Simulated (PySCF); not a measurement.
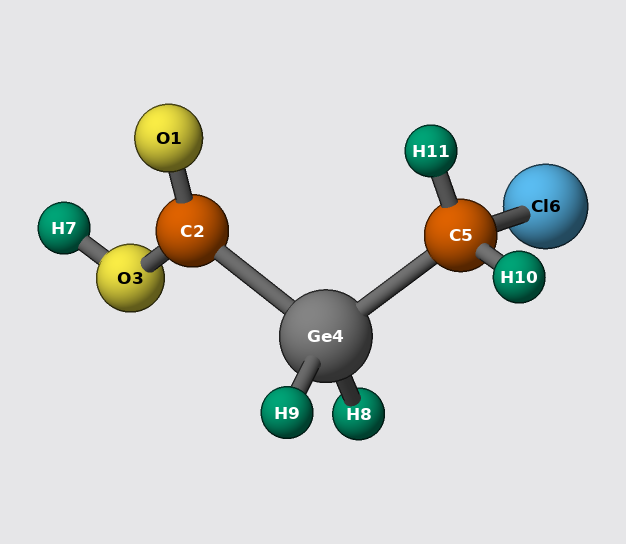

The questions are on isotropic NMR shieldings of the C atoms. Geometry: a distorted geometry made from a computed GFN2-xTB structure, not a minimum. Method: GIAO PBE0/pcSseg-1 NMR shielding, non-relativistic, gas phase (PySCF 2.14.0).

List the isotropic NMR shieldings of the C atoms.

```tsv
atom	σ (ppm)
C2	5.2
C5	156.5
```

Time and hardware: the PBE0/pcSseg-1 NMR shielding run behind this (11 atoms in its input) took 20 s of wall time on one thread (processor not recorded).
